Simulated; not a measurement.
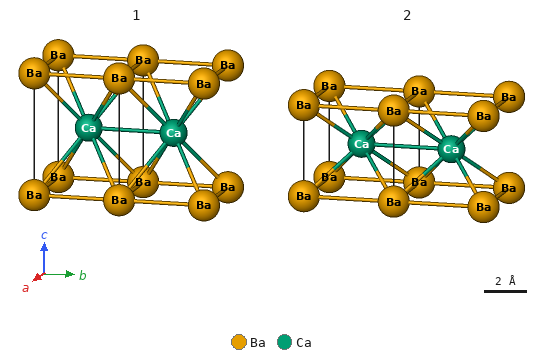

Two geometries of crystalline BaCa (a generated structure, set up in P4/mmm), drawn at one scale. One is the start of a relaxation, the other its converged end. The picture is a ball-and-stick view of the cell of the calculation, repeated 1 × 2 × 1 with one cell outlined, seen slightly off an axis.

Level of theory: DFT LDA, scalar-relativistic, plane waves, PAW. Settings: plane-wave cutoff 420 eV; k-point mesh 10 × 10 × 8; occupations gaussian; smearing width 0.1 eV; no spin polarisation; cell and atoms relaxed; force threshold 0.005 eV/Å; at most 80 steps.

Question: Which one is relaxed?

Answer: Structure 2 is the relaxed one. The energy falls by 0.125 eV per cell of the calculation in 12 accepted moves (13 points after the start). All forces vanish by symmetry, so only the cell relaxes. The pressure goes from −1.79 to 0.01 GPa. At 1 point the geometry stayed and the basis and grid were re-selected for the new cell (energy shift of 0.1 meV per cell of the calculation at most each time). The atoms keep their places relative to the cell (all moves are under 0.005 Å). The drawn cell changes as follows: a = b 4.267 → 4.521 Å (+6.0 %), c 6.034 → 4.512 Å (−25.2 %); the volume changes by −16.1 %. Near-neighbour distances that change, for instance: Ba–Ca 4.267 → 3.913 Å, Ba–Ba 4.267 → 4.521 Å, Ca–Ca 4.267 → 4.521 Å. The space group (tolerance 0.01 Å) goes from P4/mmm (No. 123) to Pm-3m (No. 221). The run took of the order of 100 core-seconds on a shared host.
